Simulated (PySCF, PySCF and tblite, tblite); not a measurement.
# C₅H₁₃BO: a scan of pyramidal angle, part 4 of 4

PySCF and tblite. Atoms count from 0. The steps go on from the part before.

## 17. Couplings, coordinate held at -23.8: B3LYP/6-31G*+pcJ-1

Job settings and geometry (Å):

```
{"job": {"kind": "j", "xc": "B3LYP", "basis": {"default": "6-31G*", "H": "pcJ-1", "B": "pcJ-1"}, "nuclei": ["H", "B"], "every": 2, "pop": false}, "charge": 0, "multiplicity": 1}
B     -2.123658    -0.760901     0.803173
O     -1.203594     0.458666     0.221339
C     -0.976810     0.561083    -1.172958
C      0.433856     0.014159    -1.369174
C      1.164994     0.492716    -0.102855
C      2.141781    -0.545541     0.434040
C      0.010039     0.788054     0.882022
H     -3.108308    -0.706814     0.143508
H     -1.507234    -1.773398     0.663441
H     -2.294312    -0.458552     1.937832
H     -1.033597     1.619784    -1.461576
H     -1.748214    -0.005727    -1.690027
H      0.898843     0.371165    -2.285558
H      0.402690    -1.075555    -1.387963
H      1.710191     1.417133    -0.314772
H      2.656842    -0.166641     1.313730
H      1.613316    -1.456096     0.706142
H      2.886632    -0.787327    -0.320960
H      0.072737     0.186961     1.788336
H     -0.020547     1.849532     1.156067
```

Log:

```text
coarse grid: 15664 points
cycle   1  E = -298.3929798289  dE =  6.597e-01  |g| = 5.106e-01  |ddm| = 3.476e+00
cycle   2  E = -298.3772445339  dE =  1.574e-02  |g| = 6.023e-01  |ddm| = 1.011e+00
cycle   3  E = -298.4611007364  dE = -8.386e-02  |g| = 1.024e-01  |ddm| = 5.780e-01
cycle   4  E = -298.4628481548  dE = -1.747e-03  |g| = 3.726e-02  |ddm| = 8.836e-02
cycle   5  E = -298.4631309881  dE = -2.828e-04  |g| = 8.170e-03  |ddm| = 3.271e-02
cycle   6  E = -298.4631455649  dE = -1.458e-05  |g| = 2.283e-03  |ddm| = 9.657e-03
cycle   7  E = -298.4631469682  dE = -1.403e-06  |g| = 3.656e-04  |ddm| = 2.453e-03
final grid: 148296 points
cycle   8  E = -298.4232414672  dE = -7.505e-05  |g| = 7.673e-03  |ddm| = 2.783e-02
cycle   9  E = -298.4232338692  dE =  7.598e-06  |g| = 9.733e-03  |ddm| = 1.384e-02
cycle  10  E = -298.4232557548  dE = -2.189e-05  |g| = 1.044e-03  |ddm| = 7.856e-03
cycle  11  E = -298.4232559547  dE = -1.998e-07  |g| = 3.946e-04  |ddm| = 1.202e-03
cycle  12  E = -298.4232559848  dE = -3.008e-08  |g| = 8.421e-05  |ddm| = 3.681e-04
cycle  13  E = -298.4232559864  dE = -1.601e-09  |g| = 1.829e-05  |ddm| = 8.452e-05
cycle  14  E = -298.4232559864  dE = -7.628e-11  |g| = 4.906e-06  |ddm| = 1.829e-05
converged SCF energy = -298.4232559864

Indirect spin-spin couplings (Hz)
  i      j    bonds     total        FC       PSO       DSO        SD
  0 B    7 H    1    114.407   114.289    -0.837     0.743     0.211
  0 B    8 H    1    112.138   112.008    -0.843     0.780     0.192
  0 B    9 H    1    115.649   115.538    -0.845     0.744     0.212
  0 B   10 H    3      1.546     1.716     0.361    -0.550     0.020
  0 B   11 H    3      1.495     1.412    -0.098     0.196    -0.015
  0 B   18 H    3      2.047     1.946    -0.154     0.271    -0.016
  0 B   19 H    3      1.123     1.270     0.308    -0.465     0.009
  7 H    8 H    2     -6.361    -6.466     1.395    -1.290         -
  7 H    9 H    2     -9.394    -9.452     1.433    -1.374         -
  7 H   12 H    5     -0.298    -0.002     0.779    -1.075         -
  7 H   15 H    6     -0.209    -0.005     0.710    -0.914         -
  7 H   18 H    4      0.201     0.336     1.013    -1.148         -
  8 H    9 H    2     -6.687    -6.795     1.398    -1.290         -
  8 H   10 H    4     -0.718    -0.232     1.222    -1.709         -
  8 H   12 H    5     -0.298     0.030     0.680    -1.007         -
  8 H   13 H    5      0.350     0.002    -1.221     1.570         -
  8 H   14 H    5     -0.220     0.169     0.866    -1.255         -
  8 H   15 H    6     -0.171    -0.026     0.217    -0.362         -
  8 H   16 H    6      0.471     0.121    -1.218     1.568         -
  8 H   18 H    4      0.162    -0.085    -0.689     0.937         -
  8 H   19 H    4     -0.845    -0.402     1.148    -1.591         -
  9 H   12 H    5     -0.158     0.192     1.042    -1.392         -
  9 H   13 H    5     -0.175    -0.060     0.600    -0.715         -
  9 H   14 H    5     -0.287     0.026     0.858    -1.171         -
  9 H   17 H    6     -0.247    -0.014     0.654    -0.887         -
  9 H   18 H    4      0.219    -0.190    -1.224     1.633         -
  9 H   19 H    4     -0.218    -0.065     0.226    -0.379         -
 10 H   11 H    2    -10.792   -10.319     1.631    -2.104         -
 10 H   12 H    3      5.366     5.276    -0.036     0.126         -
 10 H   13 H    3     12.553    13.456     1.688    -2.591         -
 10 H   15 H    5     -0.316     0.025     0.855    -1.196         -
 10 H   16 H    5     -0.328     0.081     0.957    -1.365         -
 10 H   17 H    5     -0.227     0.080     0.789    -1.096         -
 10 H   18 H    4     -1.203    -0.494     1.480    -2.188         -
 11 H   12 H    3      0.056     0.412     0.752    -1.107         -
 11 H   13 H    3      8.204     8.106    -0.211     0.309         -
 11 H   14 H    4     -1.334    -0.726     1.278    -1.886         -
 11 H   16 H    5     -0.266    -0.056     0.436    -0.646         -
 11 H   17 H    5     -0.304    -0.002     0.756    -1.058         -
 11 H   18 H    4      0.183     0.808     1.411    -2.036         -
 11 H   19 H    4     -1.301    -0.617     1.452    -2.137         -
 12 H   13 H    2    -13.014   -12.674     1.751    -2.091         -
 12 H   14 H    3      9.650     9.441    -0.281     0.490         -
 12 H   15 H    4     -1.005    -0.546     1.051    -1.510         -
 12 H   16 H    4     -0.558    -0.160     0.857    -1.254         -
 12 H   17 H    4     -0.207    -0.278    -0.229     0.299         -
 12 H   18 H    4     -1.178    -0.543     1.418    -2.053         -
 12 H   19 H    4     -0.826    -0.410     0.939    -1.355         -
 13 H   14 H    3      9.346    10.136     1.596    -2.385         -
 13 H   18 H    4     -0.404    -0.159     0.396    -0.642         -
 13 H   19 H    4     -0.999    -0.344     1.435    -2.090         -
 14 H   15 H    3      4.507     4.536     0.162    -0.191         -
 14 H   16 H    3     13.016    13.908     1.830    -2.722         -
 14 H   17 H    3      2.970     3.058     0.280    -0.368         -
 14 H   18 H    3      4.504     5.143     1.246    -1.886         -
 14 H   19 H    3     10.768    10.441    -0.543     0.870         -
 15 H   16 H    2    -13.539   -13.044     2.011    -2.506         -
 15 H   17 H    2    -14.302   -13.801     2.103    -2.605         -
 15 H   19 H    4     -0.352    -0.249     0.208    -0.312         -
 16 H   17 H    2    -13.842   -13.342     2.006    -2.506         -
 16 H   18 H    4      0.154    -0.321    -1.145     1.620         -
 16 H   19 H    4     -0.589    -0.114     1.007    -1.483         -
 17 H   19 H    4      0.499     0.965     1.131    -1.597         -
 18 H   19 H    2    -11.665   -11.268     1.512    -1.909         -
```

Run time: 59 s. Hardware: 1 thread of Intel Xeon Platinum 8259CL at 2.50GHz, shared host; peak memory 1.1 GiB.

In short: HOMO -7.29 eV, LUMO 0.70 eV; dipole 5.54 D.

## 18. Couplings, coordinate held at 23.9: B3LYP/6-31G*+pcJ-1

Job settings and geometry (Å):

```
{"job": {"kind": "j", "xc": "B3LYP", "basis": {"default": "6-31G*", "H": "pcJ-1", "B": "pcJ-1"}, "nuclei": ["H", "B"], "every": 2, "pop": false}, "charge": 0, "multiplicity": 1}
B     -2.433758    -0.442079     0.862024
O     -0.969109    -0.245179     0.204153
C     -0.862704     0.021122    -1.179130
C      0.641891     0.152247    -1.425733
C      1.224181     0.545032    -0.050098
C      2.280089    -0.449593     0.421221
C     -0.007894     0.547637     0.871181
H     -2.983190     0.618605     0.811648
H     -2.938419    -1.271182     0.178650
H     -2.199926    -0.804182     1.967850
H     -1.393480     0.951274    -1.427657
H     -1.330907    -0.805293    -1.713371
H      0.856038     0.894665    -2.191473
H      1.059713    -0.801143    -1.747988
H      1.666329     1.543431    -0.085181
H      2.671773    -0.157320     1.392909
H      1.849863    -1.445047     0.506797
H      3.107166    -0.485905    -0.284525
H      0.175927     0.094470     1.845522
H     -0.396674     1.564787     1.020836
```

Log:

```text
coarse grid: 15664 points
cycle   1  E = -298.3965918114  dE =  6.720e-01  |g| = 5.056e-01  |ddm| = 3.483e+00
cycle   2  E = -298.3809233922  dE =  1.567e-02  |g| = 5.981e-01  |ddm| = 1.008e+00
cycle   3  E = -298.4635234182  dE = -8.260e-02  |g| = 1.095e-01  |ddm| = 5.775e-01
cycle   4  E = -298.4655931029  dE = -2.070e-03  |g| = 3.543e-02  |ddm| = 9.222e-02
cycle   5  E = -298.4658521447  dE = -2.590e-04  |g| = 7.827e-03  |ddm| = 3.024e-02
cycle   6  E = -298.4658658377  dE = -1.369e-05  |g| = 2.303e-03  |ddm| = 8.974e-03
cycle   7  E = -298.4658672618  dE = -1.424e-06  |g| = 3.160e-04  |ddm| = 2.372e-03
final grid: 148296 points
cycle   8  E = -298.4254331255  dE = -7.862e-05  |g| = 7.491e-03  |ddm| = 3.145e-02
cycle   9  E = -298.4254265916  dE =  6.534e-06  |g| = 9.261e-03  |ddm| = 1.365e-02
cycle  10  E = -298.4254470001  dE = -2.041e-05  |g| = 8.971e-04  |ddm| = 7.593e-03
cycle  11  E = -298.4254471363  dE = -1.362e-07  |g| = 4.117e-04  |ddm| = 1.037e-03
cycle  12  E = -298.4254471692  dE = -3.284e-08  |g| = 9.045e-05  |ddm| = 3.774e-04
cycle  13  E = -298.4254471709  dE = -1.725e-09  |g| = 1.843e-05  |ddm| = 8.275e-05
cycle  14  E = -298.4254471710  dE = -8.049e-11  |g| = 5.051e-06  |ddm| = 1.866e-05
converged SCF energy = -298.4254471710

Indirect spin-spin couplings (Hz)
  i      j    bonds     total        FC       PSO       DSO        SD
  0 B    7 H    1    111.884   111.712    -0.763     0.756     0.180
  0 B    8 H    1    113.430   113.258    -0.772     0.747     0.199
  0 B    9 H    1    113.553   113.380    -0.774     0.748     0.200
  0 B   10 H    3      0.637     0.662     0.018    -0.035    -0.007
  0 B   11 H    3      0.354     0.369     0.012    -0.017    -0.010
  0 B   12 H    4     -0.167    -0.058     0.314    -0.436     0.012
  0 B   13 H    4     -0.194    -0.100     0.256    -0.364     0.015
  0 B   18 H    3      0.304     0.319     0.004    -0.009    -0.010
  0 B   19 H    3      0.712     0.730     0.007    -0.018    -0.008
  7 H    8 H    2     -7.500    -7.595     1.438    -1.344         -
  7 H    9 H    2     -7.522    -7.617     1.437    -1.342         -
  7 H   15 H    6     -0.189    -0.012     0.548    -0.724         -
  7 H   16 H    6     -0.156     0.000     0.587    -0.743         -
  7 H   17 H    6     -0.229     0.024     0.723    -0.976         -
  8 H    9 H    2     -9.076    -9.145     1.466    -1.397         -
  8 H   10 H    4      0.183     0.254     0.210    -0.282         -
  8 H   11 H    4      0.164    -0.178    -1.120     1.463         -
  8 H   12 H    5     -0.266     0.025     0.766    -1.057         -
  8 H   13 H    5     -0.156    -0.000     0.352    -0.508         -
  8 H   14 H    5     -0.157     0.164     0.940    -1.261         -
  8 H   15 H    6     -0.200    -0.008     0.586    -0.778         -
  8 H   19 H    4     -0.520    -0.280     1.095    -1.334         -
  9 H   10 H    4     -0.529    -0.284     1.099    -1.344         -
  9 H   13 H    5     -0.180     0.057     0.665    -0.902         -
  9 H   14 H    5     -0.238     0.048     0.768    -1.053         -
  9 H   17 H    6     -0.238     0.003     0.593    -0.835         -
  9 H   18 H    4      0.195    -0.157    -1.146     1.498         -
  9 H   19 H    4      0.263     0.312     0.154    -0.204         -
 10 H   11 H    2    -10.979   -10.567     1.575    -1.987         -
 10 H   12 H    3      8.695     8.516    -0.261     0.441         -
 10 H   13 H    3     10.877    11.703     1.562    -2.387         -
 10 H   14 H    4     -0.392    -0.233     0.272    -0.431         -
 10 H   15 H    5     -0.241     0.157     0.972    -1.370         -
 10 H   16 H    5     -0.355     0.062     0.950    -1.367         -
 10 H   17 H    5     -0.217     0.146     0.905    -1.267         -
 10 H   18 H    4     -1.300    -0.613     1.429    -2.115         -
 10 H   19 H    4      0.249     0.032    -0.639     0.856         -
 11 H   12 H    3      0.862     1.337     0.962    -1.437         -
 11 H   13 H    3     10.126     9.967    -0.288     0.447         -
 11 H   14 H    4     -1.300    -0.675     1.370    -1.994         -
 11 H   15 H    5     -0.211     0.201     0.945    -1.357         -
 11 H   17 H    5     -0.311    -0.035     0.654    -0.929         -
 11 H   19 H    4     -1.335    -0.645     1.440    -2.131         -
 12 H   13 H    2    -13.452   -13.128     1.764    -2.089         -
 12 H   14 H    3     11.432    11.182    -0.375     0.625         -
 12 H   15 H    4     -0.404     0.069     1.119    -1.591         -
 12 H   16 H    4     -0.616    -0.144     1.042    -1.514         -
 12 H   17 H    4     -0.436    -0.345     0.152    -0.242         -
 12 H   18 H    4     -1.198    -0.553     1.421    -2.066         -
 12 H   19 H    4     -0.497    -0.249     0.481    -0.729         -
 13 H   14 H    3      4.457     5.115     1.369    -2.027         -
 13 H   15 H    4      0.336     0.797     1.067    -1.528         -
 13 H   18 H    4     -0.278     0.170     0.923    -1.370         -
 13 H   19 H    4     -1.038    -0.399     1.429    -2.068         -
 14 H   15 H    3      4.078     4.113     0.199    -0.234         -
 14 H   16 H    3     13.874    14.770     1.840    -2.735         -
 14 H   17 H    3      3.506     3.590     0.285    -0.369         -
 14 H   18 H    3      1.306     1.784     0.989    -1.467         -
 14 H   19 H    3      8.892     8.613    -0.463     0.741         -
 15 H   16 H    2    -13.518   -13.045     1.992    -2.465         -
 15 H   17 H    2    -14.104   -13.604     2.093    -2.592         -
 15 H   18 H    4      0.224    -0.197    -0.975     1.396         -
 15 H   19 H    4     -0.387    -0.139     0.504    -0.753         -
 16 H   17 H    2    -13.653   -13.172     2.006    -2.487         -
 16 H   19 H    4     -0.782    -0.245     1.130    -1.667         -
 17 H   18 H    4      0.155     0.609     1.050    -1.504         -
 17 H   19 H    4      1.340     1.826     1.176    -1.662         -
 18 H   19 H    2    -11.042   -10.672     1.477    -1.847         -
```

Run time: 60 s. Hardware: 1 thread of Intel Xeon Platinum 8259CL at 2.50GHz, shared host; peak memory 1.1 GiB.

In short: HOMO -7.35 eV, LUMO 0.65 eV; dipole 5.86 D.

## 19. The scan in numbers

Job settings and geometry (Å):

```
{"job": {"smiles": "[BH3-][O+]1CCC(C)C1", "charge": 0, "mult": 1, "motion": "pyramidal angle", "what": "onium", "atoms": [1], "drives": [{"terms": [["t", [6, 0, 2, 1], 0.3333333333333333], ["t", [0, 2, 6, 1], 0.3333333333333333], ["t", [2, 6, 0, 1], 0.3333333333333333]], "values": [-1.3, -1, -0.7, -0.35, 0, 0.35, 0.7, 1, 1.3], "scaled": true}], "study": "scan", "seed": 82, "jobs": [{"kind": "nmr", "xc": "PBE0", "basis": "pcSseg-1", "every": 1, "bad": "integration grid far too coarse", "grid": 0}, {"kind": "j", "xc": "B3LYP", "basis": {"default": "6-31G*", "H": "pcJ-1", "B": "pcJ-1"}, "nuclei": ["H", "B"], "every": 2}], "xc": "PBE0", "basis": "pcSseg-1", "kind": "scan"}, "charge": 0, "multiplicity": 1}
B     -2.432411    -0.381850     0.843430
O     -0.923154    -0.396027     0.223156
C     -0.854854    -0.053165    -1.151737
C      0.635606     0.168367    -1.419469
C      1.213828     0.540893    -0.037149
C      2.299371    -0.434197     0.406286
C     -0.017724     0.476935     0.879990
H     -2.837374     0.735668     0.717531
H     -3.020946    -1.177004     0.187879
H     -2.281182    -0.708162     1.974351
H     -1.435441     0.859900    -1.334800
H     -1.292853    -0.871918    -1.722298
H      0.794359     0.950105    -2.159404
H      1.099588    -0.747195    -1.785249
H      1.625456     1.552561    -0.043556
H      2.686682    -0.153603     1.383056
H      1.897963    -1.443102     0.469560
H      3.124988    -0.430762    -0.301824
H      0.192342     0.058456     1.864180
H     -0.479392     1.464778     1.003030
```

Log:

```text
coordinate    xTB      DFT (kcal/mol)
   -38.80    2.707    4.010
   -32.20    0.908    1.410
   -23.80    1.868    1.532
   -11.90    4.830    3.369
     0.30    5.121    2.944
    12.40    3.556    1.577
    23.90    1.098    0.000
    32.40    0.000    0.229
    39.20    1.476    3.322
```

Shieldings (ppm) of atoms that vary much, hydrogens weighed ten times:

```
coordinate (°)  DFT energy (kcal/mol)     O1     B0    H13     H7    H19
         -38.8                   4.01  282.6   94.3  29.15  28.52  27.40
         -32.2                   1.41  284.1   98.6  29.43  28.65  27.46
         -23.8                   1.53  289.3  100.7  29.75  28.66  27.51
         -11.9                   3.37  296.9   99.0  30.04  28.15  27.50
           0.3                   2.94  296.0  102.4  30.06  28.40  27.63
          12.4                   1.58  290.7  105.5  30.06  28.66  27.77
          23.9                   0.00  283.9  106.3  30.08  28.89  27.93
          32.4                   0.23  278.5  103.9  30.13  29.04  28.01
          39.2                   3.32  276.4   98.7  30.18  28.99  27.99
```

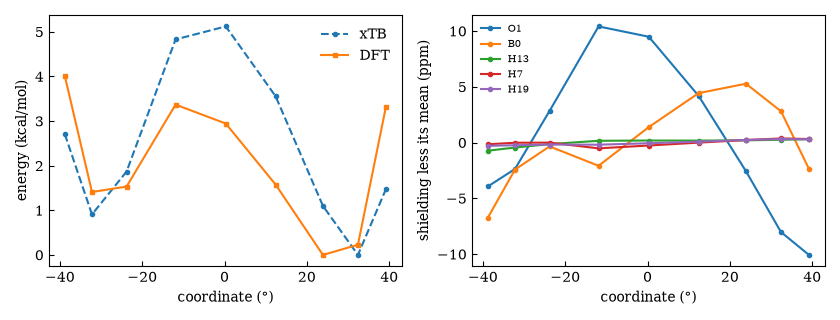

Energy and shieldings along the coordinate.

Couplings (Hz) that vary most:

```
coordinate (°)  B0–H8  H13–H14  H14–H18  B0–H7  H14–H19  B0–H9
         -38.8  119.6     10.7      7.0  115.7     11.9  116.9
         -23.8  112.1      9.3      4.5  114.4     10.8  115.6
           0.3  113.6      6.9      2.7  115.0      9.9  113.6
          23.9  113.4      4.5      1.3  111.9      8.9  113.6
          39.2  114.8      3.6      0.5  117.9      7.8  114.9
```

## 20. Summary of results

This closing draws on all 4 parts.

```
        quantity          value
xTB energy range  5.12 kcal/mol
```

**Reading.** A DFT level was unsound on purpose, so the values from it are not to be used.
